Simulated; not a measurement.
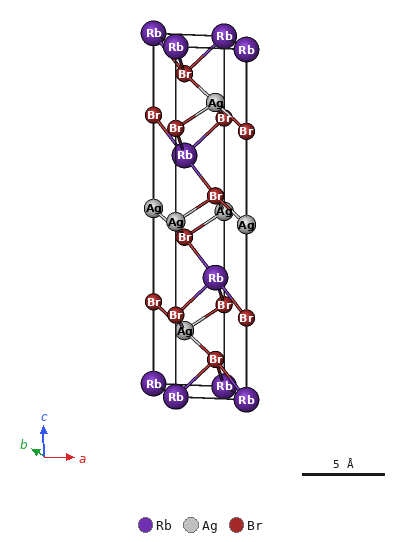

The input geometry (ball-and-stick view of the cell 3 times as large as that of the calculation, set on its symmetry axes, seen slightly off an axis). An atom can appear more than once, as a periodic image. Near neighbours in the periodic cell (some may lie outside the picture): Rb has 6 Br at 3.37 Å; Ag has 6 Br at 2.95 Å; Br has 3 Ag at 2.95 Å and 3 Rb at 3.37 Å.

**Run report: RbAgBr2, single-point calculation**

The run: single-point calculation of RbAgBr2 (R-3m, 4 atoms in the cell). Method and program: DFT, PBEsol, plane waves, PAW, no spin polarisation.

The structure was built on a prototype by a generator; it need not be a known phase. The geometry comes from this level: r2SCAN. It belongs to a series of runs on one base structure; here: scf.occupations = fermi_dirac 0.001. Figures and captions count atoms from 1; the log counts them from 0 in places.

Input:
```yaml
crystal:
  lattice:
    - [2.2206807678, 1.2821106391, 7.3199795553]
    - [-2.2206807678, 1.2821106391, 7.3199795553]
    - [0.0, -2.5642212781, 7.3199795553]
  atoms:
    - { symbol: Rb, position: [1.0, 0.0, 0.0] }
    - { symbol: Ag, position: [0.5, 0.5, 0.5] }
    - { symbol: Br, position: [0.2335097426, 0.2335097426, 0.2335097426] }
    - { symbol: Br, position: [0.7664902574, 0.7664902574, 0.7664902574] }
kpoints:
  mp_grid: { grid: [4, 4, 4] }
hamiltonian:
  xc: pbesol
scf:
  occupations: { method: fermi_dirac, width: 0.001 }
  n_extra_bands: 5
output:
  forces: true
  stress: true
  eigenvalues: true
```

Machine: 4 threads of Arm Neoverse N1, 112 GiB of memory available, shared host.

Command:
```bash
dft run input.yaml --threads 4 --pin off --max-ram 3686MiB --backend cpu --events-out ev --progress --plain --runs-dir out
```

Output:
```
basis.fft_grid_basis auto: the FFT boxes are laid along the combinations [[1, 0, -1], [0, 1, -1], [0, 0, 1]] of the cell's own vectors, 4.441, 4.441 and 7.756 Å long. The dense box has 30×30×54 points. Along the cell's own vectors, as sized, it would have 54×54×54, 3.24 times as many. Of the 12 symmetry operations that the crystal satisfies within crystal.symmetry.tolerance (time reversal apart; of a slab, those that keep its plane) the dense box along the cell's own vectors carries 12, and the one as laid loses 8 of those. basis.fft_grid_basis: typed keeps the cell's own vectors: state it where this run's energies or levels are differenced outside the engine with another run's, or held beside a run that keeps those vectors.
scf.n_extra_bands = 5 over 21 filled bands (N_el = 42.0): the run solves 26 bands
Engine: dft, aarch64-unknown-linux-gnu
Pseudopotentials: kind: paw
Pseudopotential: Rb, paw, valence charge 9, recommended cutoff 420 eV (normal), Rb.paw
Pseudopotential: Ag, paw, valence charge 19, recommended cutoff 420 eV (normal), Ag.paw
Pseudopotential: Br, paw, valence charge 7, recommended cutoff 420 eV (normal), Br.paw
Functional definition: PBEsol
  exchange = pbesol_x
  correlation = pbesol_c
Crystal: 4 atoms, lattice volume = 125.047 Å³
Basis set: ecut = 420 eV, 2443 PW (Γ), FFT grids on a1−a3, a2−a3, a3, exchange–correlation on 60×60×108 points (8 copies of the dense FFT grid, shifted against one another)
Bands: 26, of which v1, the nominal top of the filled ones, is band 21 counted from 1 (20 counted from 0)
Symmetry: 12 space group operations
Space group: R-3m (ITA 166), of the structure as read, at distance tolerance 5.0e-5 Å
k-points: 13 of 64
Non-local potential: Rb, projectors of the file, l = 0: 3, l = 1: 2, l = 2: 2
Non-local potential: Ag, projectors of the file, l = 0: 3, l = 1: 2, l = 2: 2, l = 3: 1
Non-local potential: Br, projectors of the file, l = 0: 2, l = 1: 2, l = 2: 2
PAW form: soft (Blöchl's): semilocal exchange-correlation on the pseudo side does not see the compensation charge
PAW frozen core: Rb, regenerated for the run's functional, and the local potential with it (the file was generated under x = pbe(κ = 0.804, μ = 0.2195149727645171), c = pbe(β = 0.06672455060314922))
PAW frozen core: Ag, regenerated for the run's functional, and the local potential with it (the file was generated under x = pbe(κ = 0.804, μ = 0.2195149727645171), c = pbe(β = 0.06672455060314922))
PAW frozen core: Br, regenerated for the run's functional, and the local potential with it (the file was generated under x = pbe(κ = 0.804, μ = 0.2195149727645171), c = pbe(β = 0.06672455060314922))
PAW one-centre angular grid: Rb, 110 points (default); XC on 64 Gauss nodes
PAW one-centre angular grid: Ag, 590 points (default); XC on 64 Gauss nodes
PAW one-centre angular grid: Br, 110 points (default); XC on 64 Gauss nodes
Initial density: superposition of atomic densities (neutral atoms: chi_scale 0, normalization atom), corrected by the library's trained network
Initial wavefunctions: pseudopotential atomic-orbital guess
Functional: x = pbesol(κ = 0.804, μ = 0.12345679012345678), c = pbesol(β = 0.046)
SCF iter   1: F=—  HF=-16215.990769 eV  |F-HF|=—  |Δ(HF+E_count)|=         —  Δρ=4.14e-3  dr2=2.28e-2  ethr=1.77e-3  ⟨swp⟩=7.6  Hψ=1679  notcnv=0
preconditioner: auto → Resta (q_TF=auto, 2.275 Å⁻¹)  ε∞=4.2  [insulator: Δε(μ)=1.974 eV  Ē_g=10.434 eV  σ=0.001 eV  W_gap=1.00  n_scr=28 (ndim 8)  ℏωp=18.8 eV  f_vac=0.078  D(μ)=0.00/eV (n_scr^D=0)  ε∞_Penn≈4.2]
SCF iter   2: F=—  HF=-16215.986450 eV  |F-HF|=—  |Δ(HF+E_count)|=   4.32e-3  Δρ=1.39e-3  dr2=3.02e-3  ethr=5.42e-5  ⟨swp⟩=2.4  Hψ=663  notcnv=0  defer=13
SCF iter   3: F=—  HF=-16215.986025 eV  |F-HF|=—  |Δ(HF+E_count)|=   4.25e-4  Δρ=6.25e-4  dr2=5.71e-4  ethr=7.19e-6  ⟨swp⟩=2.2  Hψ=553  notcnv=0  defer=13
SCF iter   4: F=—  HF=-16215.986078 eV  |F-HF|=—  |Δ(HF+E_count)|=   5.32e-5  Δρ=1.56e-4  dr2=3.05e-5  ethr=1.36e-6  ⟨swp⟩=2.2  Hψ=530  notcnv=0  defer=13
SCF iter   5: F=—  HF=-16215.986117 eV  |F-HF|=—  |Δ(HF+E_count)|=   3.88e-5  Δρ=3.27e-5  dr2=1.89e-6  ethr=7.26e-8  ⟨swp⟩=3.1  Hψ=609  notcnv=0  defer=13
SCF iter   6: F=—  HF=-16215.986120 eV  |F-HF|=—  |Δ(HF+E_count)|=   3.61e-6  Δρ=8.89e-6  dr2=1.15e-7  ethr=4.50e-9  ⟨swp⟩=2.3  Hψ=591  notcnv=0  defer=13
SCF iter   7: F=-16215.986121 eV  HF=-16215.986121 eV  |F-HF|=1.57e-8  |Δ(HF+E_count)|=   2.12e-7  Δρ=1.90e-6  dr2=7.88e-9  ethr=2.38e-10  ⟨swp⟩=9.7  Hψ=1566  notcnv=0
SCF 1 converged in 7 iterations: F = -16215.986121 eV  dr2 = 7.88e-9
  greatest PAW one-centre occupation: 1.001 electrons in one spin orbital (limit 2), on the Ag atom at site 1 (counted from 0), in its partial waves of l = 0
SCF converged after 7 iterations
Free energy (F): -16215.986121 eV
Harris-Foulkes:  -16215.986121 eV  (|F-HF|=1.57e-8)
Internal energy: -16215.986121 eV  (E = F + TS)
E sigma→0 (E₀):  -16215.986121 eV
Fermi energy:    5.338032 eV
--- Per-component energies (eV) ---
  E_band       = -516.960243
  E_kinetic    = 987.190420
  E_local      = -5014.131722  (includes V_loc(G=0)·N_el)
  E_nonlocal   = 402.129953
  E_hartree    = 2080.753104
  E_xc         = -833.911576
  E_vxc        = -575.556044  (∫ρ·V_xc dr)
  E_paw        = -10813.109360  (= ΣΔE_a)
  E_vpaw       = -478.102462  (= ΣTr[D̂ρ^β])
  E_aug_tail   = 0.000285  (compensation charges beyond the density's cutoff)
  E_ewald      = -3025.538176
  E_core_change = 0.630950  (= ΣΔE_core)
  E_smearing   = -0.000000  (= −TS)
  E_closure    = 0.000000  (closes the sum)
  Σ components = -16215.986121   (vs F -16215.986121, Δ=0.00e0)
--- Forces (eV/Å), atoms counted from 1 ---
  atom   1  Rb     0.00000000    -0.00000000    -0.00000000
  atom   2  Ag     0.00000000     0.00000000     0.00000000
  atom   3  Br     0.00000000    -0.00000000    -0.14575440
  atom   4  Br     0.00000000     0.00000000     0.14575440
  max |Σ_I F_I| component: 5.55e-17 eV/Å
--- Stress (GPa, compression-positive) ---
       -1.307005       0.000000       0.000000
        0.000000      -1.307005      -0.000000
       -0.000000      -0.000000      -1.348231
  P = ⅓ Tr σ = -1.3207 GPa (-13.207 kbar)
--- Band table (eV; the first three rows and the last of 13) ---
  k-point 0: bands = ["-84.9120", "-48.4853", "-48.4545", "-48.4545", "-21.2449", "-9.4483", "-9.2180", "-5.3006", "-5.3006", "-5.2431", "1.0208", "1.3772", "1.3772", "2.4829", "2.4829", "2.8584", "3.1609", "3.1609", "3.3400", "4.2059", "4.2059", "6.3529", "9.0208", "9.8494", "11.2764", "11.2764"]
  k-point 1: bands = ["-84.9120", "-48.4853", "-48.4546", "-48.4545", "-21.2359", "-9.3694", "-9.1909", "-5.4118", "-5.3366", "-5.2914", "1.2613", "1.4358", "1.4941", "1.9132", "2.3019", "2.6139", "2.9869", "3.0323", "3.1270", "3.8331", "4.2080", "7.7531", "9.4355", "9.8142", "10.9420", "11.3374"]
  k-point 2: bands = ["-84.9120", "-48.4853", "-48.4548", "-48.4545", "-21.2270", "-9.2278", "-9.2261", "-5.5119", "-5.3720", "-5.3379", "1.0688", "1.5849", "1.6381", "1.8538", "2.3990", "2.5122", "2.5204", "2.6016", "2.7403", "4.0091", "4.2793", "8.4727", "9.0658", "10.2274", "11.3644", "11.9711"]
  k-point 12: bands = ["-84.9120", "-48.4853", "-48.4545", "-48.4545", "-21.2449", "-9.4999", "-9.1598", "-5.3009", "-5.3009", "-5.2565", "1.2862", "1.4077", "1.4077", "2.4850", "2.4850", "2.6882", "2.9066", "3.0354", "3.0354", "4.3225", "4.3225", "7.4332", "8.4516", "9.3046", "10.9988", "10.9988"]
```

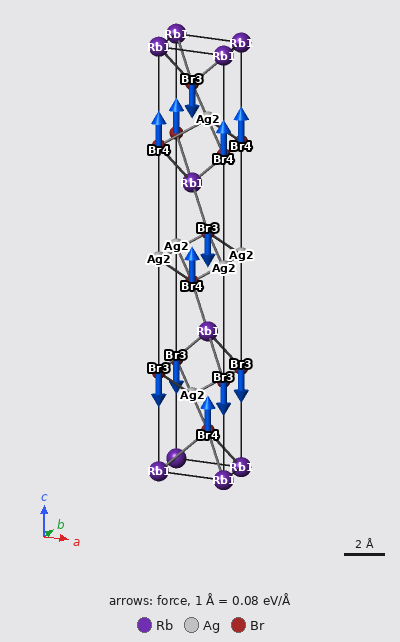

Forces on the atoms as blue arrows (ball-and-stick view of the cell 3 times as large as that of the calculation, set on its symmetry axes, seen at an oblique angle; atoms are numbered from 1 in the order of the input). The largest act on Br3, Br4 (0.15 eV/Å). The geometry is not a stationary point of this energy.

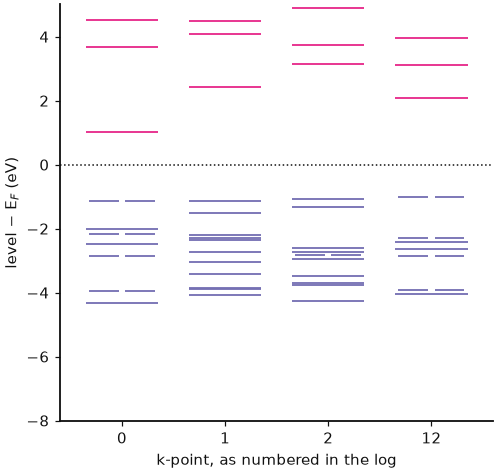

Kohn–Sham levels near the Fermi level (dotted) at the few k-points that the log prints; levels within 0.02 eV of each other stand side by side. Among these points the highest filled and lowest empty levels are 2.03 eV apart, which is the gap on the mesh.

Key numbers:

| quantity | value |
| --- | --- |
| outcome | converged |
| space group (tolerance 0.01 Å) | R-3m (166) |
| electrons treated | 42 |
| free energy | −16215.9861 eV |
| Fermi energy | 5.338 eV |
| gap on the k-point mesh | 2.03 eV |
| pressure | −1.32 GPa |
| largest force (length of the vector) | 0.146 eV/Å |
| wall time | 1.8 s (CPU time 6.1 s) |
| peak memory | 0.4 GiB |

Settings chosen away from the usual ones: scf.occupations = fermi_dirac 0.001.
